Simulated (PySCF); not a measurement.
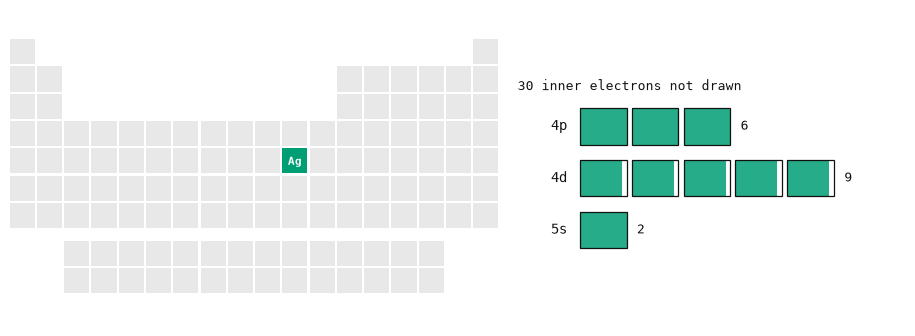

*Left, the place of silver in the periodic table; right, the outer shells of the nominal configuration: a box for each of the 2l + 1 orbitals, shaded by the share of the shell that is filled, with the electron count at the right.*

Atomic calculation for Ag

Ag, configuration 1s2 2s2 2p6 3s2 3p6 3d10 4s2 4p6 4d9 5s2, multiplicity 2. Computed at this level: unrestricted M06-L, aug-cc-pwCVTZ-PP with ECP28, scalar-relativistic core potential (PySCF).

## Input
```python
from pyscf import gto, scf, dft, mp, cc
mol = gto.M(atom="Ag 0 0 0", charge=0, spin=1, symmetry="D2h",
            basis="aug-cc-pwCVTZ-PP",
            ecp="aug-cc-pwCVTZ-PP")
mf = dft.UKS(mol, xc="M06L")
mf.irrep_nelec = {'Ag': (4, 3), 'B1g': (1, 1), 'B2g': (1, 1), 'B3g': (1, 1), 'B1u': (1, 1), 'B2u': (1, 1), 'B3u': (1, 1)}
mf.kernel()
```

The script is an equivalent of what the driver set up; the driver started from orbitals of its own, so the log can be shorter than this script's would be, and it computed the properties (radii, ⟨L²⟩, response) afterwards. It held the occupations shell by shell, which the script's counts by irreducible representation don't always enforce.

## Log (extracts)
```
damping factor = 0
level_shift factor = 0
DIIS = <class 'pyscf.scf.diis.CDIIS'>
diis_start_cycle = 1
diis_space = 10
diis_damp = 0
SCF conv_tol = 1e-09
SCF conv_tol_grad = None
number electrons alpha = 10  beta = 9
XC functionals = M06L
    Y. Zhao and D. G. Truhlar.,  J. Chem. Phys. 125, 194101 (2006)
    Y. Zhao and D. G. Truhlar.,  J. Chem. Phys. 125, 194101 (2006)
    Y. Zhao and D. G. Truhlar.,  Theor. Chem. Acc. 120, 215 (2008)
cycle= 1 E= -146.866768409681  delta_E= -0.0143  |g|= 0.0392  |ddm|= 1.29
cycle= 2 E= -146.867047007186  delta_E= -0.000279  |g|= 0.0381  |ddm|= 0.506
cycle= 3 E= -146.867415826838  delta_E= -0.000369  |g|= 0.00937  |ddm|= 0.098
cycle= 4 E= -146.867439099352  delta_E= -2.33e-05  |g|= 0.00086  |ddm|= 0.0472
cycle= 5 E= -146.867440054276  delta_E= -9.55e-07  |g|= 8.83e-05  |ddm|= 0.0285
cycle= 6 E= -146.867440056977  delta_E= -2.7e-09  |g|= 1.69e-05  |ddm|= 0.000602
cycle= 7 E= -146.867440057089  delta_E= -1.12e-10  |g|= 2.35e-06  |ddm|= 0.000108
converged SCF energy = -146.867440057089  <S^2> = 0.75164028  2S+1 = 2.0016396
```

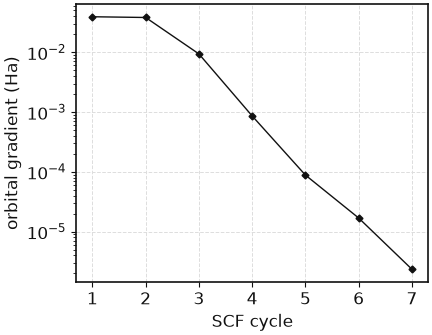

*Convergence: orbital gradient against the SCF cycle.*

The residual falls almost steadily, with no more than small rises or pauses. It goes from 0.039 to 2.4×10⁻⁶ in 7 steps.

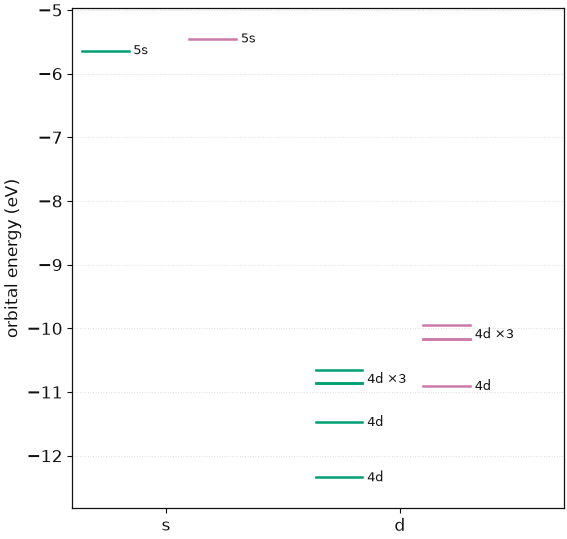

*Orbital energies of the mean field, from the top down to −12.3 eV, by angular momentum, α spin at the left of each column and β at the right; ×n counts the orbitals under one label. Empty levels that the record names by l alone aren't drawn.*

The highest filled orbital is 5s β at −5.46 eV, the lowest empty one d β at −9.72 eV.

## Summary

| quantity | value |
| --- | --- |
| outcome | converged |
| total energy (valence electrons, under a core potential) | −146.867440 hartree |
| ⟨S²⟩ | 0.752 |
| ⟨L²⟩ | 6.01 |
| SCF iterations | 7 |
| hardware | 1 CPU thread, shared host |
| CPU time | 3.3 s (integrals apart) |

## Notes

The driver held the occupations shell by shell, and empty d levels lie below the filled 5s. The script shown fixes the counts by irreducible representation only, so by itself it can fall to another configuration. This is not the ground configuration of the species.
